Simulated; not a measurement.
# TiS2 (model cell, started as fluorite): following an unstable mode, part 2 of 2

Wanted: the energy along a soft mode of TiS2 (model cell, started as fluorite) and the structure at the end.

DFT PBE, scalar-relativistic, plane waves, PAW.

So far, highest frequency on the path or at a solved wavevector (cm⁻¹): step 2 (the dispersion) 309. Also lowest frequency on the path (cm⁻¹): step 2 -265.

The structure was built from a prototype and need not be the compound's stable phase.

**5. Energy along the mode, all amplitudes (two of the runs are shown above)**

An imaginary frequency means negative curvature, so the energy should fall and then rise again as anharmonic terms take over.

Numbers from this step:

* depth at the lowest point sampled: 18.69 meV/atom
* largest atomic shift at that point: 0.22 Å

The energy from the parent by largest atomic shift:

| largest atomic shift (Å) | energy from the parent (meV/atom) |
| --- | --- |
| 0.000 | 0 |
| 0.040 | -1.91 |
| 0.080 | -5.99 |
| 0.140 | -13.0 |
| 0.220 | -18.7 |
| 0.320 | -16.4 |
| 0.450 | 2.52 |
| 0.600 | 45.1 |

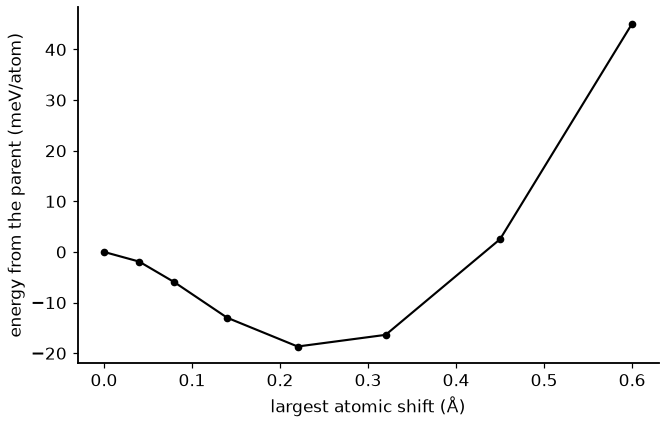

Energy from the parent against largest atomic shift.

Displacement at unit largest shift by atom:

| atom | x (Å) | y (Å) | z (Å) | size |
| --- | --- | --- | --- | --- |
| Ti1 | 0.00 | 0.00 | 0.00 | 0.00 |
| Ti2 | 0.00 | 0.00 | 0.00 | 0.00 |
| Ti3 | 0.00 | 0.00 | 0.00 | 0.00 |
| Ti4 | 0.00 | 0.00 | 0.00 | 0.00 |
| S5 | 1.00 | 0.00 | 0.00 | 1.00 |
| S6 | -1.00 | 0.00 | 0.00 | 1.00 |
| S7 | 0.00 | 0.00 | 1.00 | 1.00 |
| S8 | 0.00 | 0.00 | -1.00 | 1.00 |
| S9 | 0.00 | 0.00 | -1.00 | 1.00 |
| S10 | 0.00 | 0.00 | 1.00 | 1.00 |
| S11 | -1.00 | 0.00 | 0.00 | 1.00 |
| S12 | 1.00 | 0.00 | 0.00 | 1.00 |

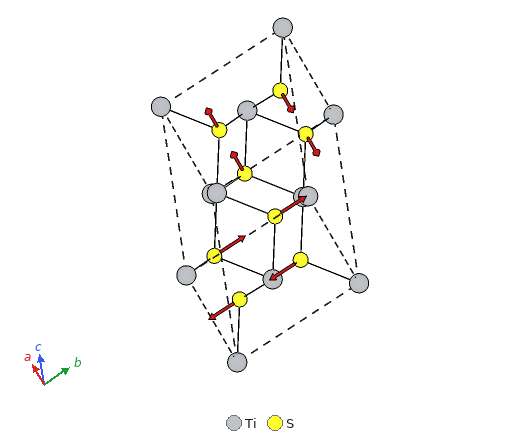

Displacement at unit largest shift as arrows, the longest 1 Å. Some periodic images of atoms are drawn too.

The lowest of the steps tried is at 0.22 Å, 18.7 meV/atom below the parent; the bottom of the well need not coincide with a step.

**6. Relaxation from the frozen mode**

Starting from the lowest point found, all atoms and the cell are let go, so that strain and other modes of the same symmetry can join in.

The input, input.yaml:

```yaml
crystal:
  lattice:
    - [0.0, 0.0, -5.994461123]
    - [5.994461123, 0.0, 0.0]
    - [2.9972305615, -5.994461123, -2.9972305615]
  atoms:
    - { symbol: Ti, position: [0.0, 0.0, 0.0] }
    - { symbol: Ti, position: [0.5, 0.5, 0.0] }
    - { symbol: Ti, position: [0.75, 0.25, 0.5] }
    - { symbol: Ti, position: [0.25, 0.75, 0.5] }
    - { symbol: S, position: [0.625, 0.6617005466, 0.25] }
    - { symbol: S, position: [0.125, 0.0882994534, 0.25] }
    - { symbol: S, position: [0.3382994534, 0.875, 0.75] }
    - { symbol: S, position: [0.9117005466, 0.375, 0.75] }
    - { symbol: S, position: [0.4117005466, 0.375, 0.75] }
    - { symbol: S, position: [0.8382994534, 0.875, 0.75] }
    - { symbol: S, position: [0.125, 0.5882994534, 0.25] }
    - { symbol: S, position: [0.625, 0.1617005466, 0.25] }
kpoints:
  mp_grid: { grid: [6, 6, 6] }
hamiltonian:
  xc: pbe
scf:
  occupations: { method: methfessel_paxton, width: 0.15 }
output:
  forces: true
  stress: true
  eigenvalues: true
relax:
  adjacent_minimum: "off"
  f_tol: 0.002
  max_steps: 120
  cell: { stress_tol: 0.03 }
```

Started as:

```bash
$ dft run input.yaml --threads 4 --pin off --max-ram 7168MiB --backend cpu --events-out ev --progress --plain --runs-dir out
```

Numbers of over 12 decimals in the logs are rounded to 6 here.

What it wrote:

```text
[...]
Crystal: 12 atoms, lattice volume = 215.402 Å³
Basis set: ecut = 420 eV, 4197 PW (Γ), exchange–correlation on 90×90×100 points (8 copies of the dense FFT grid, shifted against one another)
Bands: 60, of which v1, the nominal top of the filled ones, is band 48 counted from 1 (47 counted from 0)
Symmetry: 16 space group operations
[...]
k-points: 30 of 216
[...]
SCF iter   1: F=—  HF=-17225.770657 eV  |F-HF|=—  |Δ(HF+E_count)|=         —  Δρ=7.87e-3  dr2=2.05e-1  ethr=1.77e-3  ⟨swp⟩=5.1  Hψ=6675  notcnv=0
[...]
SCF iter   7: F=-17225.753697 eV  HF=-17225.753697 eV  |F-HF|=5.27e-9  |Δ(HF+E_count)|=   3.01e-8  S|Δr|=    0.00e0  Δρ=2.01e-6  dr2=6.94e-9  ethr=1.04e-10  ⟨swp⟩=6.8  Hψ=6508  notcnv=0
SCF 1 converged in 7 iterations: F = -17225.753697 eV  dr2 = 6.94e-9
[...]
relax step   1: F+E_penalty+E_count = -17225.75369744 eV  Δ(F+E_penalty+E_count) = +0.000e0 eV  max|allowed force component| = 4.635e-2 eV/Å  Δτ_max = 0.0000 Å  P = +1.030 GPa  Ω = 215.402 Å³  (7 SCF iters, dr2 threshold 1.00e-7 eV, accepted)
Crystal: 12 atoms, lattice volume = 218.561 Å³
Basis set: ecut = 420 eV, 4269 PW (Γ), exchange–correlation on 90×90×100 points (8 copies of the dense FFT grid, shifted against one another)
[...]
SCF iter   6: F=-17225.769907 eV  HF=-17225.769907 eV  |F-HF|=1.56e-8  |Δ(HF+E_count)|=   2.83e-7  S|Δr|=    0.00e0  Δρ=3.01e-6  dr2=1.71e-8  ethr=1.25e-9  ⟨swp⟩=5.0  Hψ=6534  notcnv=0
SCF 2 converged in 6 iterations: F = -17225.769907 eV  dr2 = 1.71e-8
relax step   2: F+E_penalty+E_count = -17225.76990724 eV  Δ(F+E_penalty+E_count) = -1.621e-2 eV  max|allowed force component| = 5.550e-2 eV/Å  Δτ_max = 0.0156 Å  P = -0.385 GPa  Ω = 218.561 Å³  energy of the carried Pulay correction = -1.906e-4 eV  (6 SCF iters, dr2 threshold 1.20e-6 eV, accepted)
Crystal: 12 atoms, lattice volume = 218.317 Å³
[...]
SCF iter   5: F=-17225.773865 eV  HF=-17225.773866 eV  |F-HF|=6.95e-7  |Δ(HF+E_count)|=   6.43e-7  S|Δr|=    0.00e0  Δρ=1.52e-5  dr2=7.83e-7  ethr=1.25e-9  ⟨swp⟩=3.1  Hψ=5856  notcnv=0
SCF 3 converged in 5 iterations: F = -17225.773865 eV  dr2 = 7.83e-7
relax step   3: F+E_penalty+E_count = -17225.77386512 eV  Δ(F+E_penalty+E_count) = -3.958e-3 eV  max|allowed force component| = 4.411e-2 eV/Å  Δτ_max = 0.0043 Å  P = -0.204 GPa  Ω = 218.317 Å³  energy of the carried Pulay correction = -1.759e-4 eV  (5 SCF iters, dr2 threshold 1.20e-6 eV, accepted)
[...]
relax step   4: F+E_penalty+E_count = -17225.77821361 eV  Δ(F+E_penalty+E_count) = -4.348e-3 eV  max|allowed force component| = 4.955e-3 eV/Å  Δτ_max = 0.0288 Å  P = +0.191 GPa  Ω = 218.118 Å³  energy of the carried Pulay correction = -1.640e-4 eV  (7 SCF iters, dr2 threshold 1.73e-7 eV, accepted)
[...]
relax step   5: F+E_penalty+E_count = -17225.77862351 eV  Δ(F+E_penalty+E_count) = -4.099e-4 eV  max|allowed force component| = 3.440e-4 eV/Å  Δτ_max = 0.0013 Å  P = +0.039 GPa  Ω = 218.435 Å³  energy of the carried Pulay correction = -1.830e-4 eV  (5 SCF iters, dr2 threshold 1.65e-7 eV, accepted)
[...]
relax step   6: F+E_penalty+E_count = -17225.77863025 eV  Δ(F+E_penalty+E_count) = -6.734e-6 eV  max|allowed force component| = 8.964e-5 eV/Å  Δτ_max = 0.0002 Å  P = +0.001 GPa  Ω = 218.523 Å³  energy of the carried Pulay correction = -1.883e-4 eV  (5 SCF iters, dr2 threshold 4.82e-9 eV, accepted)
[...]
SCF iter   5: F=-17225.778810 eV  HF=-17225.778810 eV  |F-HF|=0.00e0  |Δ(HF+E_count)|=    0.00e0  S|Δr|=    0.00e0  Δρ=4.65e-8  dr2=5.01e-12  ethr=1.00e-12  ⟨swp⟩=4.5  Hψ=5962  notcnv=0
SCF 7 converged in 5 iterations: F = -17225.778810 eV  dr2 = 5.01e-12
[...]
relax step   7: F+E_penalty+E_count = -17225.77880952 eV  Δ(F+E_penalty+E_count) = -1.793e-4 eV  max|allowed force component| = 8.819e-5 eV/Å  Δτ_max = 0.0000 Å  P = +0.002 GPa  Ω = 218.523 Å³  stress off target by 1.63e-3 GPa  SCF on the basis re-selected at this cell (its energy is not comparable with the rows above)  (5 SCF iters)
basis re-selected at this cell: Δ(F+E_penalty+E_count) = -1.793e-4 eV, ΔP = +0.000 GPa vs the last step (what re-selecting the basis moved, of the pressure what is left beyond the Pulay correction that the steps carried, after the strain that the cell walked since its last selection, with what the two solves' SCF thresholds leave and, on support functions, any second-order correction that the steps lacked; it is no m [...]
SCF converged after 5 iterations
[...]
Free energy (F): -17225.778810 eV
[...]
Internal energy: -17225.806502 eV  (E = F + TS)
E sigma→0 (E₀):  -17225.785733 eV
Entropy (-TS):   0.027693 eV (2.308 meV/atom)
Fermi energy:    9.235339 eV
[...]
--- Forces (eV/Å), atoms counted from 1 ---
  atom   1  Ti     0.00000000    -0.00000000     0.00000000
  atom   2  Ti    -0.00000000     0.00000000     0.00000000
  atom   3  Ti     0.00000000    -0.00000000     0.00000000
  atom   4  Ti    -0.00000000     0.00000000     0.00000000
  atom   5  S      0.00008819     0.00000000     0.00000000
  atom   6  S     -0.00008819    -0.00000000     0.00000000
  atom   7  S      0.00000000    -0.00000000     0.00008819
  atom   8  S      0.00000000     0.00000000    -0.00008819
  atom   9  S     -0.00000000    -0.00000000    -0.00008819
  atom  10  S      0.00000000     0.00000000     0.00008819
  atom  11  S     -0.00008819     0.00000000     0.00000000
  atom  12  S      0.00008819     0.00000000     0.00000000
  max |Σ_I F_I| component: 2.26e-17 eV/Å
--- Stress (GPa, compression-positive) ---
        0.001632       0.000000       0.000000
        0.000000       0.001404       0.000000
        0.000000       0.000000       0.001632
  P = ⅓ Tr σ = 0.0016 GPa (0.016 kbar)
--- Band table (eV; the first three rows and the last of 30) ---
  k-point 0: bands = [... 44 lower, 8.8194, 8.8194, 8.8897, 9.0561, 9.1367, 9.6058, 9.6831, 9.7267, ... 8 higher]
  k-point 1: bands = [... 44 lower, 8.5980, 8.8399, 8.8399, 9.1388, 9.1736, 9.5192, 9.5518, 9.6893, ... 8 higher]
  k-point 2: bands = [... 44 lower, 8.3544, 8.8109, 8.8109, 8.9573, 9.2882, 9.2982, 9.4646, 9.5648, ... 8 higher]
  k-point 29: bands = [... 44 lower, 7.2393, 7.2393, 7.8812, 7.8812, 9.3627, 9.3627, 9.4249, 9.4249, ... 8 higher]
--- Relaxed structure (6 steps of the walk, 6 accepted, 1 SCFs on fresh bases) ---
  F+E_penalty+E_count = -17225.77880952 eV   max|allowed force component| = 8.819e-5 eV/Å   (the final SCF, on the basis selected at the relaxed cell)
  cell:  # Å, volume = 218.5231 Å³
    - [0.0, 0.0, -6.000482]
    - [6.000482, 0.0, 0.0]
    - [3.000241, -6.069110, -3.000241]
  atoms:
    - { symbol: Ti, position: [0, -1.2057821937494433e-19, 0] }
    - { symbol: Ti, position: [0.5, 0.5, 0] }
    - { symbol: Ti, position: [0.75, 0.25, 0.5] }
    - { symbol: Ti, position: [0.25, 0.75, 0.5] }
    - { symbol: S, position: [0.625000, 0.669645, 0.25] }
    - { symbol: S, position: [0.125, 0.080355, 0.25] }
    - { symbol: S, position: [0.330355, 0.875000, 0.75] }
    - { symbol: S, position: [0.919645, 0.375000, 0.75] }
    - { symbol: S, position: [0.419645, 0.375000, 0.75] }
    - { symbol: S, position: [0.830355, 0.875000, 0.75] }
    - { symbol: S, position: [0.125, 0.580355, 0.25] }
    - { symbol: S, position: [0.625000, 0.169645, 0.25] }
```

Run time: 47 s. Hardware: 4 threads of Arm Neoverse V1, shared host; peak memory 0.85 GiB.

Relaxation path:

| step | energy less that of the first step (eV) | largest force component (eV/Å) | pressure (GPa) | volume (Å³) |
| --- | --- | --- | --- | --- |
| 1 | 0.0000 | 0.0464 | 1.03 | 215.40 |
| 2 | -0.0162 | 0.0555 | -0.39 | 218.56 |
| 3 | -0.0202 | 0.0441 | -0.20 | 218.32 |
| 4 | -0.0245 | 0.0050 | 0.19 | 218.12 |
| 5 | -0.0249 | 0.0003 | 0.04 | 218.43 |
| 6 | -0.0249 | 0.0001 | 0.00 | 218.52 |
| 7* | -0.0251 | 0.0001 | 0.00 | 218.52 |

Relaxation steps marked * repeat the geometry before them on a plane-wave basis chosen anew for their cell, so energy and pressure can jump there.

The run keeps the 16 symmetry operations that it works with, so distortions that break them were not tested.

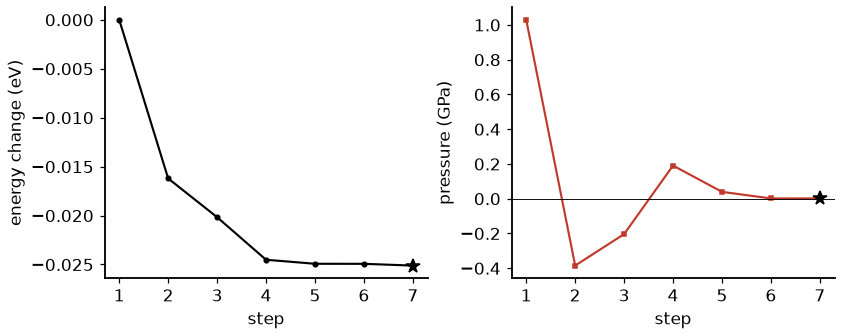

Energy and pressure along the relaxation. Stars mark steps on a basis chosen anew.

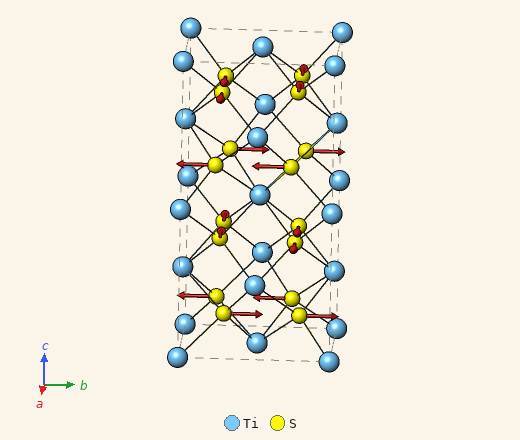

Displacements in the relaxation, exaggerated, measured against the changing cell; the longest in the cell stands for 0.05 Å. Some periodic images of atoms are drawn too.

| conventional cell, symmetrised | before | after | change |
| --- | --- | --- | --- |
| a (Å) | 5.994 | 6.000 | +0.1 % |
| b (Å) | 5.994 | 6.000 | +0.1 % |
| c (Å) | 11.989 | 12.138 | +1.2 % |
| volume (Å³/atom) | 17.95 | 18.21 | +1.4 % |

The atoms that moved most (Å, as changes of fractional coordinates times the final cell):

| atom | dx | dy | dz | length |
| --- | --- | --- | --- | --- |
| S9 | 0.000 | 0.000 | -0.048 | 0.048 |
| S11 | -0.048 | 0.000 | 0.000 | 0.048 |
| S5 | 0.048 | 0.000 | 0.000 | 0.048 |
| S8 | 0.000 | 0.000 | -0.048 | 0.048 |
| S6 | -0.048 | 0.000 | 0.000 | 0.048 |
| S7 | 0.000 | 0.000 | 0.048 | 0.048 |
| S12 | 0.048 | 0.000 | 0.000 | 0.048 |
| S10 | 0.000 | 0.000 | 0.048 | 0.048 |

Final coordinates:

```cif
data_structure
_symmetry_space_group_name_H-M 'P 1'
_symmetry_Int_Tables_number 1
_cell_length_a 6.0005
_cell_length_b 6.0005
_cell_length_c 7.4052
_cell_angle_alpha 66.099
_cell_angle_beta 66.099
_cell_angle_gamma 90.000
_cell_volume 218.52
loop_
_atom_site_label
_atom_site_type_symbol
_atom_site_fract_x
_atom_site_fract_y
_atom_site_fract_z
_atom_site_occupancy
Ti1 Ti 0.00000 0.00000 0.00000 1
Ti2 Ti 0.50000 0.50000 0.00000 1
Ti3 Ti 0.75000 0.25000 0.50000 1
Ti4 Ti 0.25000 0.75000 0.50000 1
S5 S 0.62500 0.66965 0.25000 1
S6 S 0.12500 0.08035 0.25000 1
S7 S 0.33035 0.87500 0.75000 1
S8 S 0.91965 0.37500 0.75000 1
S9 S 0.41965 0.37500 0.75000 1
S10 S 0.83035 0.87500 0.75000 1
S11 S 0.12500 0.58035 0.25000 1
S12 S 0.62500 0.16965 0.25000 1
```

This step gave:

```yaml
pressure: 0.001556 GPa
volume_per_atom: 18.21 Å³
```

The distorted start has space group I4_1/acd; the relaxation ends in I4_1/acd.

**7. The phases reached**

The phases reached along the modes that were followed are set side by side.

Energies are those of the first relaxation, on the mesh of the frozen mode; space group, volume and gap are those of the last relaxation. Phases, by row:

| mode frozen in | space group | energy from parent (meV/atom) | volume (Å³/atom) | gap on mesh (eV) | lowest zone-centre optical mode (cm⁻¹) | largest shift (Å) |
| --- | --- | --- | --- | --- | --- | --- |
| parent | Fm-3m | 0 | 17.95 | 0 | – | – |
| q = (0, -0.5, -0.5), 265i cm⁻¹ | P4_2/nmc | -91.3 | 18.31 | 0 | -135.8 | 0.361 |
| q = (0.25, -0.5, -0.25), 169i cm⁻¹ | I4_1/acd | -20.91 | 18.21 | 0 | – | 0.268 |

**8. Outcome**

| Item | Value |
| --- | --- |
| unstable mode of the parent | q = (0.25, -0.5, -0.25), 169i cm⁻¹ |
| depth at the lowest point sampled | 18.7 meV/atom |
| largest atomic shift at that point | 0.22 Å |
| space group reached (within 0.01 Å) | I4_1/acd |
| energy gained over the parent (first relaxation, on the mesh of the frozen mode) | 20.9 meV/atom |
| volume per atom, phase reached | 18.2 Å³ |

In words: Along this mode the structure falls into I4_1/acd, 20.9 meV/atom below the parent. At the parent's cell the well is 18.69 meV/atom deep on the steps tried, with its lowest point at a shift of 0.22 Å. Relaxing atoms and cell changes the gain by +2.22 meV/atom against the lowest step (energies at zero smearing). The modes of the phase reached were not computed on this path. Of the 2 patterns followed to their end from this parent, this one ends 70.4 meV/atom above the lowest, P4_2/nmc. Each path keeps the symmetry of its pattern, so a lower phase may lie along a pattern not tried. With no gap, or one that is small against the smearing, the frequencies hang on the k mesh and the smearing, most of all near Kohn anomalies. A semilocal functional can close a gap that the real compound would have, so the metallic treatment may be an artefact of the level. The starting cell was built on a prototype and not taken from a measurement, so the phase need not exist.

[Logs are printed without paths, hosts, clocks, repeated set-up lines and the standing remarks that a program may print on its own settings, such as how far it seeks lower states.]

[Hosts, paths, dates, database ids (printed as entryN), source tags and the programs' standing remarks are cut or masked in the printed files.]
